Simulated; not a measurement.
# AlClGeH₄O: what the fields show

Input

```
crystal:
  periodic: [false, false, false]
  atoms:
    - { symbol: O, position_ang: [1.8709, 1.3651, -0.6425] }
    - { symbol: Al, position_ang: [0.9734, 0.1247, 0.3476] }
    - { symbol: Cl, position_ang: [1.9257, -0.6898, 2.1379] }
    - { symbol: Ge, position_ang: [-1.1628, -0.6546, -0.3055] }
    - { symbol: H, position_ang: [1.5317, 2.2605, -0.2729] }
    - { symbol: H, position_ang: [-2.2292, 0.5414, -0.3099] }
    - { symbol: H, position_ang: [-1.1388, -1.2864, -1.7154] }
    - { symbol: H, position_ang: [-1.6787, -1.718, 0.705] }
basis:
  gaussian: { orbitals: def2-SVP }
hamiltonian:
  xc: pbe0
relax:
  f_tol: 0.02
  max_steps: 50
output:
  orbitals: {}
```

Run with:

```sh
dft run input.yaml --threads 2 --pin off --max-ram 3072MiB --backend cpu --events-out ev --progress --plain --runs-dir out
```

The fields are those of the relaxed geometry.

The calculation used RKS PBE0/def2-SVP.

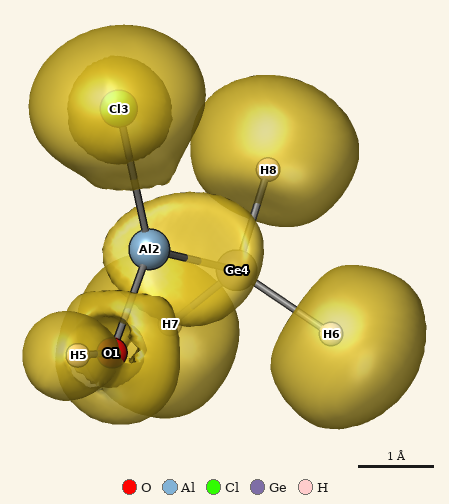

Figure 1. Isosurface of the ELF at 0.8 (yellow), seen at an oblique angle. Core shells and regions of very low density are left out.

Question: What do the ELF domains correspond to?

Answer: The surface consists of one region between bonded Al–Ge atoms (shared pairs), three regions around hydrogen nuclei, one region on Cl in which the atom's valence shell and bonds are merged and one joined region spread over several atoms (H, O), in which their bonds and any lone pairs are merged. Along the contacts the grid gives the following. Al–O (1.70 Å): the ELF peaks at about 0.85 in the valence shell of O, 0.6 Å from its nucleus, and is about 0.40 at the midpoint. Al–Cl (2.11 Å): the ELF peaks at about 0.85 in the valence shell of Cl, 0.9 Å from its nucleus, and is about 0.80 at the midpoint.

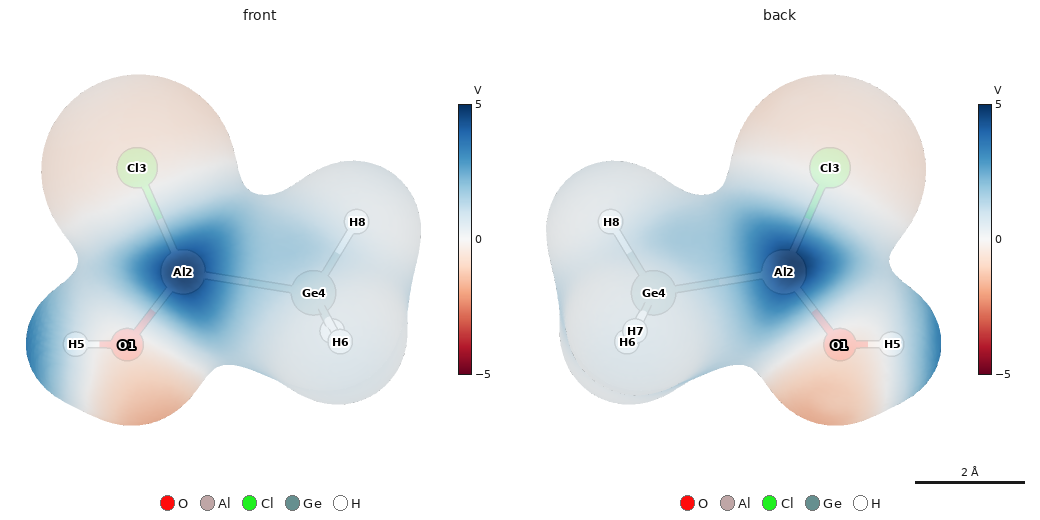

Figure 2. The molecular electrostatic potential painted on the density surface at 0.004 e/bohr³, seen from the front and from behind; red is negative and blue positive.

Question: Describe the electrostatic potential map.

Answer: The most negative region (about −1.6 V) lies over O1, the most positive (about +4.7 V) over Al2. O1 is a likely acceptor of a hydrogen bond.

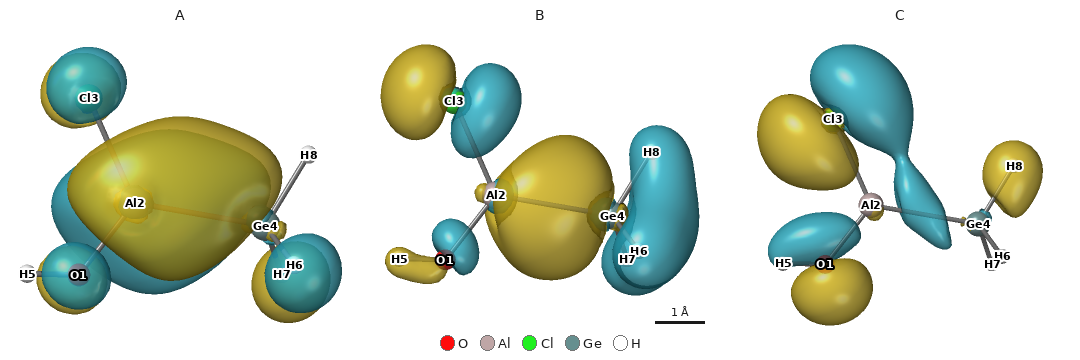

Figure 3. Three frontier orbitals at ±0.08 Å⁻³ᐟ² (yellow and cyan are the two phases), in no order.

Question: Order the three orbitals by energy and name them.

Answer: C is the HOMO−1 (−9.06 eV). It lies mainly on Cl3 (about 60 %) and O1 (about 25 %). B is the HOMO (−8.14 eV). By Hirshfeld shares it lies mainly on Ge4 (about 40 %), Al2 (about 25 %) and Cl3 (about 20 %). A is the LUMO (−1.10 eV). By Hirshfeld shares it lies mainly on Al2 (about 55 %), Ge4 (about 20 %), Cl3 (about 10 %) and O1 (about 5 %).

Question: What is the HOMO–LUMO gap?

Answer: 7.04 eV between the orbital energies.

The PBE0/def2-SVP relaxation behind this (8 atoms in its input) needed 16 s on 2 threads of Intel Xeon 6975P-C (Granite Rapids), with a peak memory of 0.26 GiB. The host was shared with other jobs. The program was a development build.
